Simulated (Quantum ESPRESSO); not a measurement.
**Collinear magnetic orders of NiTe2 (Melonite) with Quantum ESPRESSO**

A self-consistent run ends on one state, which hangs on the start. Several orders of NiTe2 (Melonite) are started in Quantum ESPRESSO and their energies compared.

Main program and level: Quantum ESPRESSO 7.5; LDA with U = 6 eV on Ni d (ortho-atomic projectors); plane waves with GBRV 1.5 LDA potentials, no spin-orbit coupling.

The database entry behind the starting cell differs from later determinations by our own check (c about 0.7 % long), so it need not match the best structure at ambient conditions.

## Step 1: Set-up

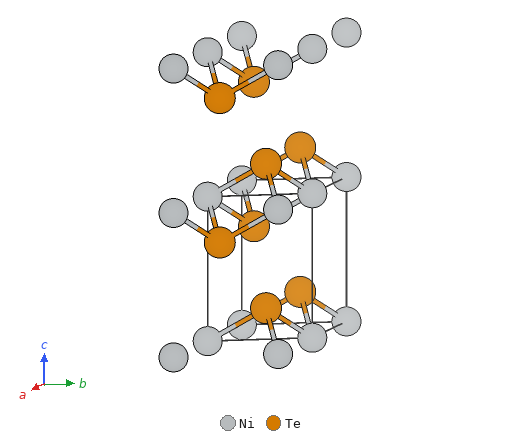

Start, viewed slightly off an axis; nickel light grey, tellurium orange. 2×1×2 cells are drawn. Bonds to atoms that aren't drawn are left out. Some periodic images of atoms are drawn too.

The cell comes from the Crystallography Open Database.

## Step 2: Run 1 (ferro +)

The signs are those of the starting moments on the seeded atoms, the atoms that are given a moment.

File pw.in:

```
&CONTROL
  calculation = 'scf'
  prefix = 'pwscf'
  outdir = './tmp'
  pseudo_dir = './pseudo'
  disk_io = 'nowf'
/
&SYSTEM
  ibrav = 0
  celldm(1) = 8
  nat = 3
  ntyp = 2
  ecutwfc = 40
  ecutrho = 280
  nbnd = 23
  occupations = 'smearing'
  smearing = 'fd'
  degauss = 0.00367493
  nspin = 2
  starting_magnetization(1) = 0.1111
  starting_magnetization(2) = 0
/
&ELECTRONS
  conv_thr = 6d-09
  electron_maxstep = 150
  mixing_beta = 0.3
/
ATOMIC_SPECIES
Ni     58.6934 ni_lda_v1.4.uspp.F.UPF
Te    127.6000 te_lda_v1.uspp.F.UPF
CELL_PARAMETERS alat
   0.9120290708975    0.0000000000000    0.0000000000000
  -0.4560145354488    0.7898403443844    0.0000000000000
   0.0000000000000    0.0000000000000    1.2512349102678
ATOMIC_POSITIONS crystal
Ni      0.0000000000    0.0000000000    0.0000000000
Te      0.3333333333    0.6666666667    0.2500000000
Te      0.6666666667    0.3333333333    0.7500000000
K_POINTS automatic
6 6 6 0 0 0
HUBBARD {ortho-atomic}
U Ni-3d 6.0000
```

Command:

```
OMP_NUM_THREADS=1 mpirun -n 4 pw.x -nk 4 -in pw.in > pw.out
```

The program printed:

```text
Program PWSCF v.7.5 starts

     Message from routine setup:
     using ibrav=0 with symmetry is DISCOURAGED, use correct ibrav instead

     K-points division:     npool     =       4
     Subspace diagonalization in iterative solution of the eigenvalue problem:

     G-vector sticks info
     --------------------
     sticks:   dense  smooth     PW     G-vecs:    dense   smooth      PW
     Sum        1039     583    187                36443    15767    2621

     Using Slab Decomposition

     bravais-lattice index     =            0
     lattice parameter (alat)  =       8.0000  a.u.
     unit-cell volume          =     461.4842 (a.u.)^3
     number of atoms/cell      =            3
     number of atomic types    =            2
     number of electrons       =        30.00
     number of Kohn-Sham states=           23
     kinetic-energy cutoff     =      40.0000  Ry
     charge density cutoff     =     280.0000  Ry
     scf convergence threshold =      6.0E-09
     mixing beta               =       0.3000
     number of iterations used =            8  plain     mixing
     Exchange-correlation= SLA  PZ   NOGX NOGC
                           (   1   1   0   0   0   0   0)
     Hubbard projectors: ortho-atomic
     Hubbard parameters of DFT+U (Dudarev formulation) in eV:
     U(Ni-3d) =  6.0000

     Internal variables: lda_plus_u =T, lda_plus_u_kind = 0

     Internal variables: orbital_resolved =F, hub_pot_fix =F, apply_U = F

     celldm(1)=   8.000000  celldm(2)=   0.000000  celldm(3)=   0.000000
     celldm(4)=   0.000000  celldm(5)=   0.000000  celldm(6)=   0.000000

     crystal axes: (cart. coord. in units of alat)
               a(1) = (   0.912029   0.000000   0.000000 )
               a(2) = (  -0.456015   0.789840   0.000000 )
               a(3) = (   0.000000   0.000000   1.251235 )

     reciprocal axes: (cart. coord. in units 2 pi/alat)
               b(1) = (  1.096456  0.633039 -0.000000 )
               b(2) = (  0.000000  1.266079  0.000000 )
               b(3) = (  0.000000 -0.000000  0.799210 )

     PseudoPot. # 1 for Ni read from file:
     ni_lda_v1.4.uspp.F.UPF
     Pseudo is Ultrasoft + core correction, Zval = 18.0
     Generated by new atomic code, or converted to UPF format
     Using radial grid of  865 points,  6 beta functions with:
                l(1) =   0
                l(2) =   0
                l(3) =   1
                l(4) =   1
                l(5) =   2
                l(6) =   2
     Q(r) pseudized with 10 coefficients,  rinner =    0.980   0.980   0.980
                                                       0.980   0.980

     PseudoPot. # 2 for Te read from file:
     te_lda_v1.uspp.F.UPF
     Pseudo is Ultrasoft + core correction, Zval =  6.0
     Generated by new atomic code, or converted to UPF format
     Using radial grid of  891 points,  5 beta functions with:
                l(1) =   0
                l(2) =   0
                l(3) =   1
                l(4) =   1
                l(5) =   2
     Q(r) pseudized with  6 coefficients,  rinner =    1.800   1.800   1.800
                                                       1.800   1.800

     atomic species   valence    mass     pseudopotential
     Ni               18.00    58.69340     Ni( 1.00)
     Te                6.00   127.60000     Te( 1.00)

     Starting magnetic structure
     atomic species   magnetization
     Ni              0.111
     Te              0.000

     12 Sym. Ops., with inversion, found

   Cartesian axes

     site n.     atom                  positions (alat units)
         1        Ni     tau(   1) = (   0.0000000   0.0000000   0.0000000  )
         2        Te     tau(   2) = (  -0.0000000   0.5265602   0.3128087  )
         3        Te     tau(   3) = (   0.4560145   0.2632801   0.9384262  )

     number of k points=    34  Fermi-Dirac smearing, width (Ry)=  0.0037
                       cart. coord. in units 2pi/alat
        k(    1) = (   0.0000000   0.0000000   0.0000000), wk =   0.0046296
        k(    2) = (   0.0000000   0.0000000   0.1332017), wk =   0.0092593
        k(    3) = (   0.0000000   0.0000000   0.2664035), wk =   0.0092593
        k(    4) = (   0.0000000   0.0000000  -0.3996052), wk =   0.0046296
        k(    5) = (   0.0000000   0.2110131   0.0000000), wk =   0.0277778
        [... 29 further k-points ...]

     Dense  grid:    36443 G-vectors     FFT dimensions: (  40,  40,  54)

     Smooth grid:    15767 G-vectors     FFT dimensions: (  30,  30,  45)

     Check: negative core charge=   -0.000002
     Generating pointlists ...
     new r_m :   0.2526 (alat units)  2.0211 (a.u.) for type    1
     new r_m :   0.2526 (alat units)  2.0211 (a.u.) for type    2

     Initial potential from superposition of free atoms

     starting charge      27.9996, renormalised to      30.0000

     STARTING HUBBARD OCCUPATIONS:

     =================== HUBBARD OCCUPATIONS ===================
     ------------------------ ATOM    1 ------------------------
     Tr[ns(  1)] (up, down, total) =   5.00000  3.00000  8.00000
     Atomic magnetic moment for atom   1 =   2.00000
     [... lines left out ...]
     Number of occupied Hubbard levels =    8.0000

     Atomic wfc used for Hubbard projectors are orthogonalized

     Starting wfcs are   21 randomized atomic wfcs +    2 random wfcs

     Self-consistent Calculation

     iteration #  1     ecut=    40.00 Ry     beta= 0.30
     Davidson diagonalization with overlap
     ethr =  1.00E-02,  avg # of iterations =  6.2

     =================== HUBBARD OCCUPATIONS ===================
     ------------------------ ATOM    1 ------------------------
     Tr[ns(  1)] (up, down, total) =   2.07922  0.53051  2.60972
     Atomic magnetic moment for atom   1 =   1.54871
     [... lines left out ...]
     Number of occupied Hubbard levels =    2.6097

     total energy              =    -383.28288804 Ry
     estimated scf accuracy    <      36.73790045 Ry

     total magnetization       =     1.62 Bohr mag/cell
     absolute magnetization    =     1.84 Bohr mag/cell

     iteration #  2     ecut=    40.00 Ry     beta= 0.30
     Davidson diagonalization with overlap
     ethr =  1.00E-02,  avg # of iterations =  3.0

     total energy              =    -395.20102797 Ry
     estimated scf accuracy    <      22.36047352 Ry

     total magnetization       =     0.06 Bohr mag/cell
     absolute magnetization    =     0.12 Bohr mag/cell

     iteration #  3     ecut=    40.00 Ry     beta= 0.30
     Davidson diagonalization with overlap
     ethr =  1.00E-02,  avg # of iterations =  2.0

     total energy              =    -395.25682595 Ry
     estimated scf accuracy    <       5.53683513 Ry

     total magnetization       =     0.15 Bohr mag/cell
     absolute magnetization    =     0.17 Bohr mag/cell

     [... further iterations left out ...]

     iteration # 22     ecut=    40.00 Ry     beta= 0.30
     Davidson diagonalization with overlap
     ethr =  9.59E-10,  avg # of iterations =  3.3

     total energy              =    -396.11992068 Ry
     estimated scf accuracy    <       0.00000002 Ry

     total magnetization       =    -0.00 Bohr mag/cell
     absolute magnetization    =     0.00 Bohr mag/cell

     iteration # 23     ecut=    40.00 Ry     beta= 0.30
     Davidson diagonalization with overlap
     ethr =  8.27E-11,  avg # of iterations =  4.0

     total energy              =    -396.11992203 Ry
     estimated scf accuracy    <       0.00000022 Ry

     total magnetization       =     0.00 Bohr mag/cell
     absolute magnetization    =     0.00 Bohr mag/cell

     iteration # 24     ecut=    40.00 Ry     beta= 0.30
     Davidson diagonalization with overlap
     ethr =  8.27E-11,  avg # of iterations =  3.3

     total energy              =    -396.11992277 Ry
     estimated scf accuracy    <          6.7E-09 Ry

     total magnetization       =    -0.00 Bohr mag/cell
     absolute magnetization    =     0.00 Bohr mag/cell

     iteration # 25     ecut=    40.00 Ry     beta= 0.30
     Davidson diagonalization with overlap
     ethr =  2.25E-11,  avg # of iterations =  2.1

     Magnetic moment per site  (integrated on atomic sphere of radius R)
     atom   1 (R=0.253)  charge= 17.0513  magn=  0.0003
     atom   2 (R=0.253)  charge=  2.8127  magn= -0.0000
     atom   3 (R=0.253)  charge=  2.8127  magn= -0.0000

     End of self-consistent calculation

     =================== HUBBARD OCCUPATIONS ===================
     ------------------------ ATOM    1 ------------------------
     Tr[ns(  1)] (up, down, total) =   4.45420  4.45393  8.90813
     Atomic magnetic moment for atom   1 =   0.00027
     [... lines left out ...]
     Number of occupied Hubbard levels =    8.9081

     [... lines left out ...]
     the Fermi energy is     9.0613 ev

!    total energy              =    -396.11992280 Ry
     estimated scf accuracy    <          9.8E-10 Ry
     smearing contrib. (-TS)   =      -0.00063615 Ry
     internal energy E=F+TS    =    -396.11928666 Ry

     The total energy is F=E-TS. E is the sum of the following terms:
     one-electron contribution =    -347.01686386 Ry
     hartree contribution      =     187.08281809 Ry
     xc contribution           =     -64.08440499 Ry
     ewald contribution        =    -172.29741308 Ry
     Hubbard energy            =       0.19657719 Ry

     total magnetization       =     0.00 Bohr mag/cell
     absolute magnetization    =     0.00 Bohr mag/cell

     convergence has been achieved in  25 iterations

=------------------------------------------------------------------------------=
   JOB DONE.
=------------------------------------------------------------------------------=
```

Wall time 30 s (4 MPI ranks of Intel Xeon Platinum 8488C (Sapphire Rapids), shared host); peak memory 0.47 GiB; 2 min of CPU time.

Spin moment in the atom's sphere by atom:

```csv
atom,spin moment in the atom's sphere (μB)
Ni1,0.0003
Te2,0.0000
Te3,0.0000
```

Read from the output:

* smearing term TS: 0.008655 eV
* magnetization: 0 μB
* absolute magnetization: 0 μB
* final state: non-magnetic

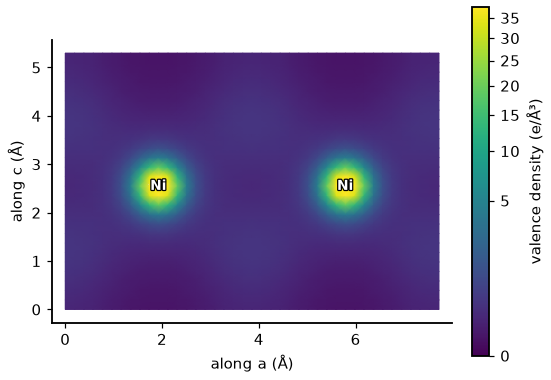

Valence density in the ac plane at fractional y = 0.000, with atoms of Ni within 0.2 Å of it. It is the smooth field of the valence electrons, not physical close to the nuclei. The map starts off the cell's origin, so that atoms lie inside it. The colour scale is stretched toward low values.

(Continued in part 2 of 2.)

[Logs and program files are shortened in this print: banners, set-up blocks, solver, clock and traceback lines can be left out without a mark of their own.]

[Logs are printed without paths, hosts, clocks, repeated set-up lines and the standing remarks that a program may print on its own settings, such as how far it seeks lower states.]

[Hosts, paths, dates, database ids (printed as entryN), source tags and the programs' standing remarks are cut or masked in the printed files.]

[Where a cell is said to come from a database of computed structures, the database is the Materials Project.]
